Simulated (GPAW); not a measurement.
# Fe₃Ge: crystal density minus free atoms

Fe₃Ge (space group Pm3̄m, No. 221), with a = 3.648 Å. Plotted is the PBE density from GPAW (a 450 eV cutoff and 6 × 6 × 6 k-points) minus the superposed densities of free spherical atoms, in a plane that holds the shortest Ge–Fe distance. The cell and the atoms were relaxed with PBE first. The run is spin-polarised and started ferromagnetic. Red marks more electrons than in the free atoms, blue fewer; grey discs hide the 0.65 Å about each nucleus in or near the plane. Values under −0.08 e/Å³, found near nuclei, share the last colour.

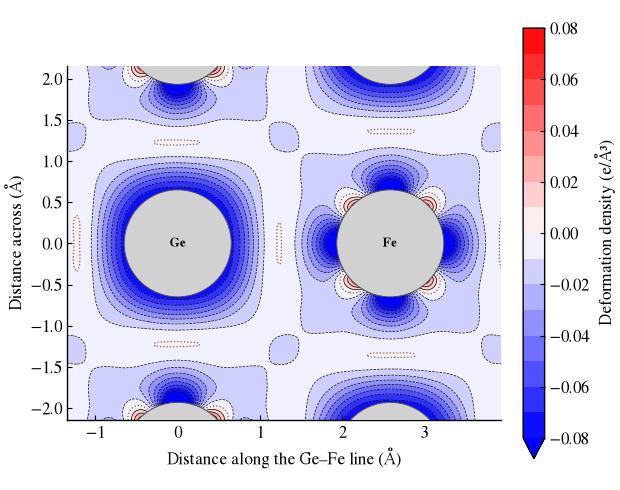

Ge and Fe are 2.58 Å apart, and the deformation density between them is highest about halfway, at 0.004 e/Å³. The structure is taken as given: this run doesn't tell whether it is the form that the compound takes at room conditions.

Values given without a source come from calculations.

The run (GPAW, SCF and density, PBE, spin-polarised, Fe3Ge, 4 atoms, k-mesh 6×6×6, cutoff 450 eV) took 19 s on 4 MPI ranks of Arm Neoverse N1, shared host.
